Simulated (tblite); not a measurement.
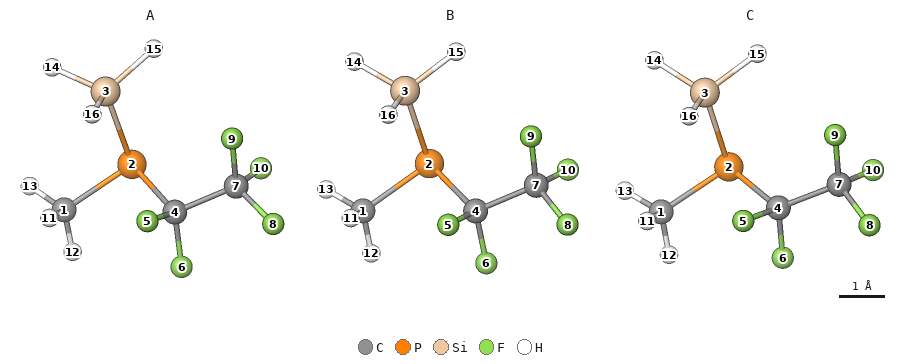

3 geometries from one relaxation of C3H6F5PSi, in shuffled order. The picture is a ball-and-stick view, seen at a tilt.

Computed with GFN2-xTB geometry optimisation, gas phase (tblite). 

### Order the frames from highest to lowest energy.

C, B, A. They are steps 0, 13, 64, at +13.4 kcal/mol, +0.96 kcal/mol relative to the last. The atom that moves furthest after the best rigid fit is F6 (0.37 Å). Largest moves by element: F 0.37 Å, H 0.19 Å, C 0.17 Å, P 0.10 Å, Si 0.07 Å. Some distances before and after: P2–C4 1.797 → 1.881 Å, P2–Si3 2.212 → 2.262 Å, C7–F8 1.357 → 1.329 Å, Si3–H16 1.490 → 1.462 Å. Among the angles between lasting bonds that change: P2–C4–F5 102.4° → 114.5°, P2–C4–C7 122.7° → 111.0°, P2–C4–F6 98.8° → 109.2°. After 64 geometry steps the energy has fallen by 13.4 kcal/mol.
